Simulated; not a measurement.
# States layer by layer in B/W(110)

The density of states of B/W(110), projected onto the atoms of each layer (PBE, 6 × 6 k-points in the plane). Symbols along the top name the layers, the dashed line is the Fermi level. The brightest or darkest 1 % of values share one colour.

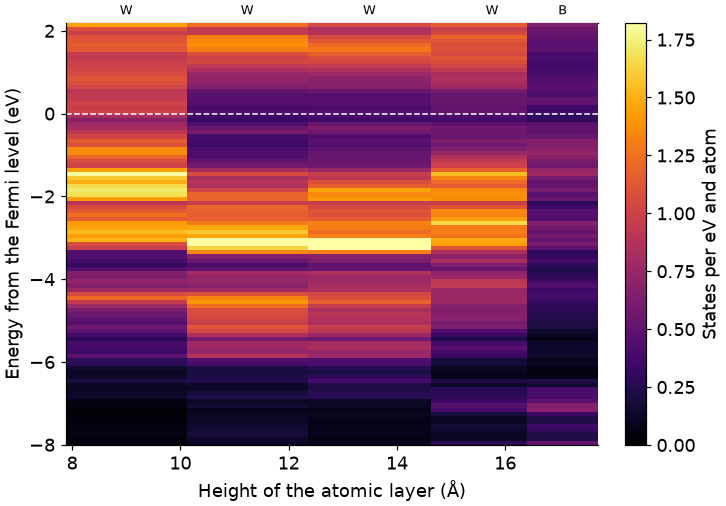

Within 1 eV of the Fermi level the W layer at 9.0 Å has the most states, 1.00 per eV and atom, and several layers, among them the B one at 17.1 Å, the fewest, 0.48. There is one B atom to 14.1 Å² of surface. B sits on the upper face alone, in hollows; whether it would rather sit elsewhere isn't told here. The lower face is bare. Only some of the empty bands were computed, so the map stops below the last of them and may lack states near its top. Spin–orbit coupling is left out.

The run (relaxation of atoms and DOS, PBE, BW8, 18 atoms, k-mesh 6×6×1, cutoff 420 eV) took 11 min on 4 threads of Arm Neoverse V1, shared host.
